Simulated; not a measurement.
C8H14HfS3 (HfCp(SMe)3)

The calculation's input:

```
crystal:
  periodic: [false, false, false]
  atoms:
    - {symbol: Hf, position_ang: [-0.003032, -0.071211, -0.659523]}
    - {symbol: C, position_ang: [-0.363799, 1.069013, 1.575202]}
    - {symbol: C, position_ang: [0.981954, 0.615551, 1.554046]}
    - {symbol: C, position_ang: [0.965205, -0.808496, 1.547294]}
    - {symbol: C, position_ang: [-0.388810, -1.232759, 1.556971]}
    - {symbol: C, position_ang: [-1.210936, -0.071961, 1.567940]}
    - {symbol: H, position_ang: [-0.687575, 2.110841, 1.578154]}
    - {symbol: H, position_ang: [1.872127, 1.244753, 1.558264]}
    - {symbol: H, position_ang: [1.845452, -1.453584, 1.528659]}
    - {symbol: H, position_ang: [-0.741679, -2.264017, 1.554629]}
    - {symbol: H, position_ang: [-2.301819, -0.064960, 1.570814]}
    - {symbol: S, position_ang: [2.085340, 0.470539, -1.808799]}
    - {symbol: C, position_ang: [2.756754, 2.021145, -1.096223]}
    - {symbol: H, position_ang: [3.318827, 2.533063, -1.889937]}
    - {symbol: H, position_ang: [3.445683, 1.795807, -0.268901]}
    - {symbol: H, position_ang: [1.959211, 2.692308, -0.746817]}
    - {symbol: S, position_ang: [-1.519185, 1.557306, -1.671841]}
    - {symbol: C, position_ang: [-3.073889, 1.718200, -0.718010]}
    - {symbol: H, position_ang: [-3.588373, 0.750940, -0.633028]}
    - {symbol: H, position_ang: [-3.725563, 2.415490, -1.262578]}
    - {symbol: H, position_ang: [-2.883217, 2.127166, 0.285127]}
    - {symbol: S, position_ang: [-0.603118, -2.169360, -1.761051]}
    - {symbol: C, position_ang: [0.325197, -3.527248, -0.951285]}
    - {symbol: H, position_ang: [0.593514, -4.256065, -1.729610]}
    - {symbol: H, position_ang: [-0.309941, -4.027378, -0.204707]}
    - {symbol: H, position_ang: [1.251692, -3.175082, -0.474782]}
basis:
  gaussian: {orbitals: def2-TZVP, fitting: {mean_field: def2-universal-jkfit}, initial_orbitals: start.molden}
hamiltonian: {xc: pbe0, dispersion: d4}
scf: {omitted_lower_state_checks: [starts]}
output: {forces: true, orbitals: {seedname: orbitals}}
```

Run with:

```sh
dft run in.yaml --threads 2 --pin off --events-out ev --progress --plain --max-ram 31744MiB --backend cuda --devices 0, --max-vram 18GiB
```

Geometry: r2SCAN-D4/def2-SVP; core potentials replace the inner electrons of Hf.

These are results of RKS PBE0-D4/def2-TZVP, not measurements.

Predict the electron density and electron localisation function between the atoms.

Answer. C–C (1.42 Å): ρ at the midpoint is about 2 e/Å³; the ELF peaks at about 0.95 between the atoms: a covalent bond.
C–H (1.09 Å): the density is about 2.1 e/Å³ at the midpoint; the ELF climbs to about 1 towards the hydrogen, as it does in any bond to H; a covalent bond by its length.

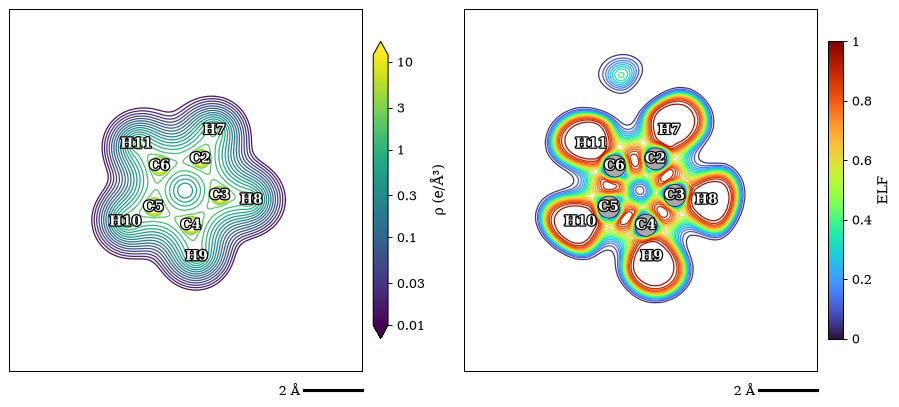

Computed electron density and electron localisation function on the plane of atoms C2, C6 and H11, in this order. Grey discs cover the atomic cores in the ELF map. 

The PBE0-D4/def2-TZVP single point behind this (26 atoms in its input) took 5.5 s of wall time on one NVIDIA H100 GPU, with 2 threads of AMD EPYC 7R13. The host and GPU were shared with other jobs. The program was a development build.
